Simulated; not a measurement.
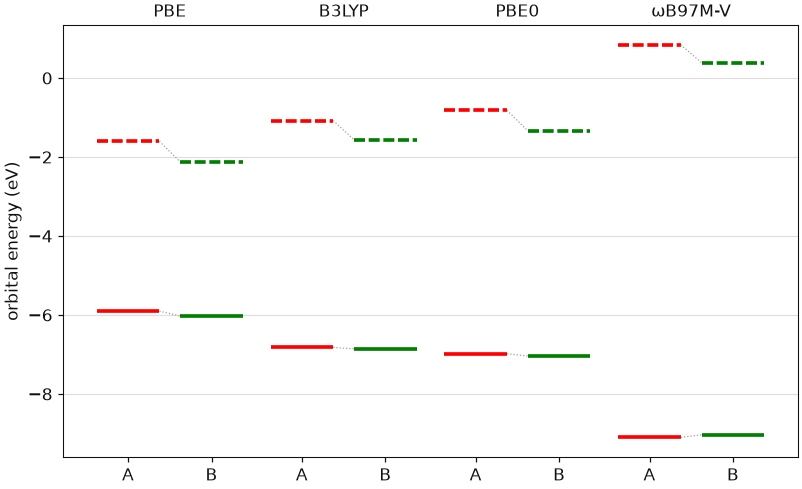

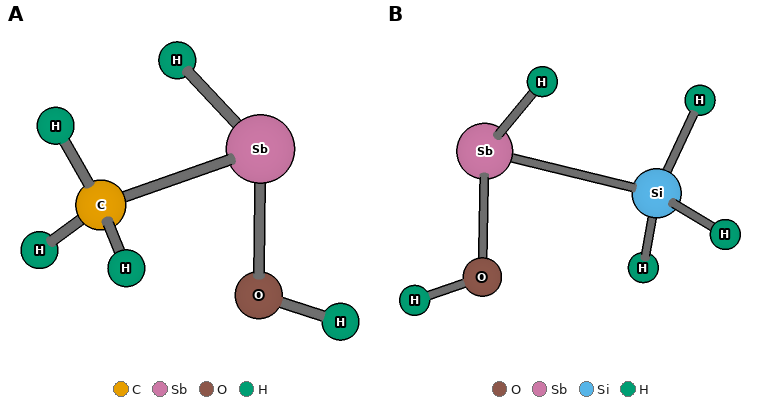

One change: A, CH₅OSb (SMILES [CH3][SbH][OH]), becomes B, SiSbH₅O (SMILES [OH][SbH][SiH3]). CH₃ on Sb is replaced by SiH₃. HOMO (solid) and LUMO (dashed) computed in def2-TZVPP at PBE0-D4/def2-TZVP geometries, both minima by their frequencies, gas phase. Empty levels above zero depend strongly on the basis.

What does the change do to HOMO and LUMO?

PBE: the HOMO falls by 0.12 eV, the LUMO falls by 0.52 eV, and the separation goes from 4.30 to 3.90 eV. B3LYP: the HOMO falls by 0.03 eV, the LUMO falls by 0.48 eV, and the separation goes from 5.74 to 5.30 eV. PBE0: the HOMO falls by 0.06 eV, the LUMO falls by 0.52 eV, and the separation goes from 6.16 to 5.70 eV. ωB97M-V: the HOMO rises by 0.06 eV, the LUMO falls by 0.46 eV, and the separation goes from 9.94 to 9.42 eV.

Do the functionals agree on the effect?

Not on every direction; the HOMO shift lies between −0.12 and 0.06 eV and the LUMO shift between −0.52 and −0.46 eV, while the separations themselves differ by up to 5.6 eV between functionals.

Known limits of this run: core potentials past krypton; spin-orbit coupling is left out, and with Sb it can shift these values.
